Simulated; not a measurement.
**AsH3O2: atomisation energy**

How much energy holds AsH3O2 together? Aim: an atomisation energy, for AsH3O2, run from a script.

All numbers are computed with the Python package of the program. Level of theory: r2SCAN/6-31G*.

### Step 1. The structure

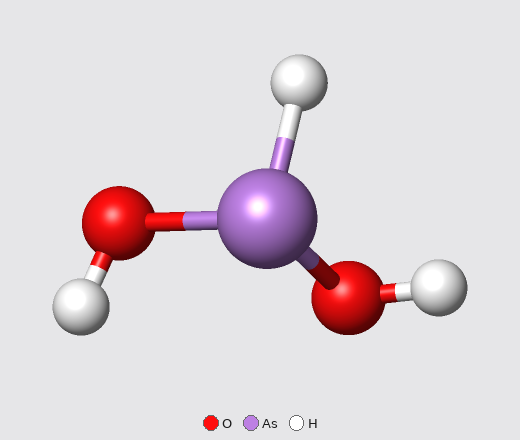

The starting structure, viewed from a chosen angle; oxygen red, arsenic purple, hydrogen white.

The script holds or builds the structure itself.

### Step 2. The script

The input, tae_ash3o2.py:

```python
"""Energy to split AsH3O2 into its atoms."""

from collections import Counter

import dft as az

BASIS = "6-31G*"
XC = "r2SCAN"


def single_point(molecule, charge=0, unpaired=0):
    calc = (
        molecule.calculation()
        .basis(gaussian=BASIS)
        .functional(XC)
        .accuracy("high")
        .scf(lower_state_search="off")
    )
    if charge:
        calc = calc.charge(charge)
    if unpaired:
        calc = calc.spin("collinear", total=unpaired)
    report = calc.run(threads=1, backend="cpu").report
    if report["published_state_doubts"]:
        print("  doubts:", report["published_state_doubts"])
    return report["free_energy_ev"]

geometry_ang = [
    ("O", (-1.1536, -0.5189, -0.2368)),
    ("As", (0.4797, 0.1557, -0.6236)),
    ("O", (0.9905, -0.0472, 1.1087)),
    ("H", (-1.6416, -0.3093, -1.0847)),
    ("H", (0.0496, 1.6323, -0.3899)),
    ("H", (1.3175, -0.9766, 1.1801)),
]
ash3o2 = az.Crystal.molecule()
for symbol, xyz in geometry_ang:
    ash3o2 = ash3o2.atom(symbol, xyz)

# Hund ground states
unpaired = {"O": 2, "As": 3, "H": 1}
counts = Counter(site.symbol for site in ash3o2.cartesian_sites)
atom_energy = {s: single_point(az.Crystal.molecule().atom(s, (0, 0, 0)), 0, unpaired[s]) for s in counts}
whole = single_point(ash3o2, 0, 0)
for s, e in atom_energy.items():
    print(f"{s:2s} x{counts[s]}  {e:14.5f} eV")
print(f"AsH3O2: {whole:.5f} eV")
split = sum(counts[s] * e for s, e in atom_energy.items()) - whole
print(f"atomisation energy (no zero-point term): {split:.3f} eV, {split / sum(counts.values()):.3f} eV an atom")
```

### Step 3. The calls as engine input

The package turns the script's settings into the engine's input (first run):

```yaml
crystal:
  periodic: [false, false, false]
  atoms:
    - { symbol: O, position_ang: [0.0, 0.0, 0.0] }
accuracy: high
basis:
  gaussian:
    orbitals: "6-31G*"
hamiltonian:
  xc: r2scan
magnetization:
  spin_polarized: true
  initial_magnetization: 2.0
scf:
  lower_state_search: "off"
```

### Step 4. Running it

Started as:

```
> python tae_ash3o2.py
```

The program printed:

```text
O  x2     -2041.49219 eV
As x1    -60831.43162 eV
H  x3       -13.55744 eV
AsH3O2: -64973.43725 eV
atomisation energy (no zero-point term): 18.349 eV, 3.058 eV an atom
```

It took 8.4 s on 1 thread of Arm Neoverse V1, shared host; peak memory 0.21 GiB.

### Step 5. Inputs of later runs

The engine's inputs for the other runs:

Run 2, against run 1:

```diff
@@ -4 +4 @@
-    - { symbol: O, position_ang: [0.0, 0.0, 0.0] }
+    - { symbol: As, position_ang: [0.0, 0.0, 0.0] }
@@ -13 +13 @@
-  initial_magnetization: 2.0
+  initial_magnetization: 3.0
```

Run 3, against run 1:

```diff
@@ -4 +4 @@
-    - { symbol: O, position_ang: [0.0, 0.0, 0.0] }
+    - { symbol: H, position_ang: [0.0, 0.0, 0.0] }
@@ -13 +13 @@
-  initial_magnetization: 2.0
+  initial_magnetization: 1.0
```

Run 4, against run 1:

```diff
@@ -4 +4,6 @@
-    - { symbol: O, position_ang: [0.0, 0.0, 0.0] }
+    - { symbol: O, position_ang: [-1.1536, -0.5189, -0.2368] }
+    - { symbol: As, position_ang: [0.4797, 0.1557, -0.6236] }
+    - { symbol: O, position_ang: [0.9905, -0.0472, 1.1087] }
+    - { symbol: H, position_ang: [-1.6416, -0.3093, -1.0847] }
+    - { symbol: H, position_ang: [0.0496, 1.6323, -0.3899] }
+    - { symbol: H, position_ang: [1.3175, -0.9766, 1.1801] }
@@ -11,3 +15,0 @@
-magnetization:
-  spin_polarized: true
-  initial_magnetization: 2.0
```

Lines on the test bed's own set-up are left out of the output.

### Step 6. Run by run

The 4 runs, in the order started:

```tsv
run	system	unpaired or total moment	energy (eV)	<S²>	SCF cycles	CPU time (s)
1	O	2	-2041.4922	2.00	15	0.6
2	As	3	-60831.4316	3.75	15	1.9
3	H	1	-13.5574	0.75	9	0.34
4	AsH3O2	not set	-64973.4373	0.00	21	5.1
```

Totals carry meaning only in balanced differences at one level of theory.

### Step 7. What came out

```
                         quantity      value
atomisation energy, no zero point  18.349 eV
                    runs compared          4
```

What this shows: Zero-point motion and spin-orbit terms of the atoms are left out, and both would lower it. 18.349 eV from the electronic energies, without the zero-point term. The geometry is a force-field or estimated start, not a minimum of this method, and the basis set is short of its limit. All parts are taken at fixed geometry, without zero-point energy.
